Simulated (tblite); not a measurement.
**Run report: Zn24O24, frequency calculation**

Zn24O24 ((3,3) ZnO nanotube piece), computed with GFN2-xTB harmonic vibrations, gas phase (tblite 0.8.0).

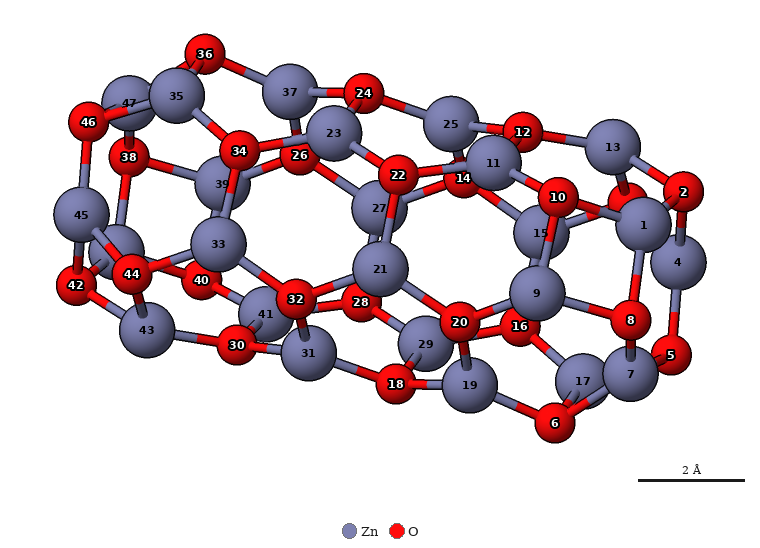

*The structure as given in the input (ball-and-stick view, seen at a tilt; atoms are numbered from 1 in the order of the input). Sticks mark near contacts.*

## Input file
```
{"job": {"kind": "ir", "xc": "GFN2-xTB", "basis": "xTB"}, "charge": 0, "multiplicity": 1}
Zn     1.039961     1.370255    -5.415216
O     -0.667709     1.789822    -5.636511
O     -2.686808     0.979248    -4.007291
Zn    -1.707394     0.215571    -5.414272
O     -1.216390    -1.473092    -5.636272
O      0.495401    -2.815957    -4.007285
Zn     0.666794    -1.586262    -5.414948
O      1.883299    -0.316866    -5.636375
Zn     2.631736     0.027764    -3.955413
O      2.190675     1.837072    -4.007675
Zn     1.391818     2.111700    -2.432013
O     -0.420574     2.427288    -2.420021
Zn    -1.339737     2.265674    -3.955882
O     -2.492234     0.937368    -0.788664
Zn    -2.524003     0.150240    -2.431702
O     -1.891563    -1.577639    -2.419278
Zn    -1.291836    -2.292642    -3.955190
O      0.434538    -2.626657    -0.788538
Zn     1.132224    -2.260343    -2.431352
O      2.312414    -0.848914    -2.419467
Zn     2.482119    -0.073608    -0.784163
O      2.057216     1.690033    -0.789415
Zn     1.307065     2.112588     0.783872
O     -0.434080     2.622455     0.788405
Zn    -1.177087     2.187338    -0.784537
O     -2.313629     0.850278     2.420199
Zn    -2.482941     0.076114     0.784248
O     -2.053435    -1.686570     0.789096
Zn    -1.304962    -2.111889    -0.784036
O      0.420909    -2.428574     2.420414
Zn     1.175795    -2.187396     0.784454
O      2.487644    -0.934223     0.788747
Zn     2.523571    -0.147986     2.431905
O      1.893646     1.580192     2.420027
Zn     1.292065     2.295225     3.955223
O     -0.495297     2.817007     4.007322
Zn    -1.132369     2.260312     2.431954
O     -1.884123     0.317220     5.636281
Zn    -2.632537    -0.027122     3.955556
O     -2.191073    -1.836042     4.007195
Zn    -1.390749    -2.110725     2.432315
O      0.668315    -1.789521     5.636344
Zn     1.340231    -2.265328     3.955836
O      2.686128    -0.977868     4.007056
Zn     1.707614    -0.214145     5.414679
O      1.215735     1.474544     5.636475
Zn    -0.666837     1.586499     5.414810
Zn    -1.039703    -1.370088     5.414956
```

The first line tells a small driver script what to run in tblite; the rest is the geometry in Å.

Machine: 8 CPU threads, shared host.

Command:
```bash
OMP_NUM_THREADS=8 python <driver script> task.json out
```

## What the program printed
```
mode    cm-1     km/mol
  1     -42.9      0.00
  2     -29.6      0.00
  3     -29.4      0.00
  4     -27.4      0.00
  5      29.3      0.42
  6      29.5      0.41
  7      42.0      0.68
  8      43.3      4.22
  9      44.0      2.36
 10      44.0      2.35
 11      46.0      0.00
 12      54.4      0.10
 13      58.9      0.00
 14      58.9      0.00
 15      61.8      0.00
 16      65.1      0.01
 17      68.6      0.00
 18      69.7      0.00
 19      69.7      0.00
 20      71.7      0.00
 21      71.7      0.00
 22      73.3     15.36
 23      73.4     15.47
 24      78.4      0.42
 25      78.4      0.41
 26      83.8      2.70
 27      83.8      2.70
 28      84.3      0.01
 29      84.3      0.00
 30      86.1      0.00
 31      86.3      0.00
 32      86.4      0.00
 33      90.6      2.33
 34      90.7      2.21
 35      95.0      0.00
 36      95.0      0.00
 37      99.4      1.91
 38     102.0      0.55
 39     102.0      0.58
 40     104.0      0.00
 41     114.2      0.00
 42     114.2      0.00
 43     116.7     21.27
 44     120.3     43.87
 45     120.3     43.77
 46     121.8      0.00
 47     128.6      0.02
 48     128.7      0.04
 49     129.8     21.48
 50     129.8     21.48
 51     132.8      0.00
 52     139.9      0.09
 53     140.3      0.00
 54     140.3      0.00
 55     144.2      2.83
 56     144.2      2.82
 57     152.0      0.00
 58     153.1     22.50
 59     160.8      0.32
 60     166.4      0.00
 61     169.1      8.13
 62     169.2      8.19
 63     170.2      0.00
 64     170.2      0.00
 65     185.7      0.00
 66     187.8      1.41
 67     226.0    117.79
 68     226.1    116.93
 69     229.3      0.16
 70     229.4      0.08
 71     235.6     15.03
 72     249.0      0.00
 73     260.2     50.17
 74     260.2     50.54
 75     268.0      0.14
 76     268.0      0.12
 77     272.3      0.00
 78     281.9      1.58
 79     289.4      0.07
 80     289.5      0.21
 81     289.8     25.29
 82     289.8     24.75
 83     311.5      0.01
 84     312.6      8.00
 85     318.0     29.87
 86     319.0      0.10
 87     323.7      0.09
 88     323.7      0.05
 89     325.0     94.64
 90     325.0     94.94
 91     347.4      0.00
 92     348.3     48.14
 93     355.4      8.36
 94     355.5     23.37
 95     355.6      8.06
 96     355.7     24.18
 97     368.9     73.03
 98     368.9     82.83
 99     369.0    258.57
100     369.4      0.37
101     369.4      3.77
102     371.4      0.12
103     386.3      0.00
104     397.5      0.10
105     399.9      0.01
106     400.0      0.00
107     403.9     20.01
108     404.1     19.91
109     409.6      0.01
110     411.5     61.59
111     411.6     60.59
112     420.4      0.01
113     420.6      0.00
114     422.6     14.57
115     437.6      0.01
116     437.6      0.00
117     438.2      0.04
118     442.1    150.21
119     452.6    126.17
120     452.7    126.12
121     458.6      0.12
122     458.6      0.06
123     465.5    284.88
124     466.6    379.39
125     466.6    376.63
126     467.4      0.40
127     470.1    106.96
128     470.2    107.27
129     474.6      0.01
130     474.6      0.01
131     482.0      0.08
132     487.7    967.20
133     506.7     41.52
134     506.8     23.01
135     506.8     21.94
136     506.9     24.48
137     509.0    139.33
138     510.4      0.12
```

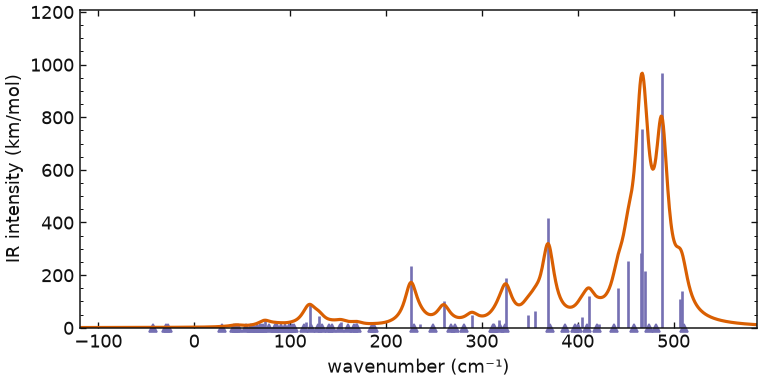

*Harmonic infrared spectrum, unscaled: sticks (degenerate modes added up, dark ones marked on the axis) with a Lorentzian envelope of 16 cm⁻¹ full width, scaled to the tallest stick; imaginary modes are drawn at negative wavenumbers.*

138 modes from 43i to 510 cm⁻¹, 4 imaginary beyond 8i (43i, 30i, 29i, 27i cm⁻¹): not a minimum. The strongest line is at 488 cm⁻¹ (967 km/mol).

## Key numbers

| quantity | value |
| --- | --- |
| outcome | converged |
| total energy | −3052.3290 eV |
| zero-point energy | 48.1080 kcal/mol |
| wall time | 17 s (CPU time 31 s) |
| peak memory | 0.16 GiB |

Hardware: 8 threads of Arm Neoverse V1. The machine was shared with other jobs.
